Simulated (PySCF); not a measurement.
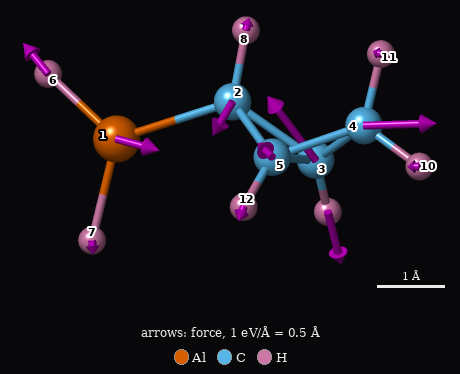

Starting geometry of C4H7Al with the computed forces as purple arrows. Style: ball-and-stick. Shown at a tilt.

The start comes from GFN2-xTB. Its atoms were then displaced at random by about 0.01 Å.

Computed with PBE0-D3(BJ)/def2-SVP geometry optimisation, gas phase (PySCF 2.14.0, density-fitted response routines). 

Question: Is this structure relaxed? If not, where do the atoms go?

Answer: It isn't relaxed: the largest force vector, on a C atom, is 2.79 eV/Å. The final displacements follow the starting forces only in part (cosine between the two patterns 0.45). The energy falls by 4.75 kcal/mol in 6 geometry steps. An H atom moves most after the best rigid fit: 0.11 Å. Largest moves by element: H 0.11 Å, C 0.04 Å, Al 0.04 Å. Some distances before and after: Al–H 1.511 → 1.591 Å, C–H 1.039 → 1.090 Å, Al–C 2.000 → 1.952 Å, C–C 1.462 → 1.494 Å. Among the angles between lasting bonds that change: H–C–H 109.9° → 114.5°, H–Al–H 116.4° → 120.6°, C–C–H 133.8° → 129.9°. Cost: 25 s on 1 thread of Arm Neoverse V1, with other jobs on the host.
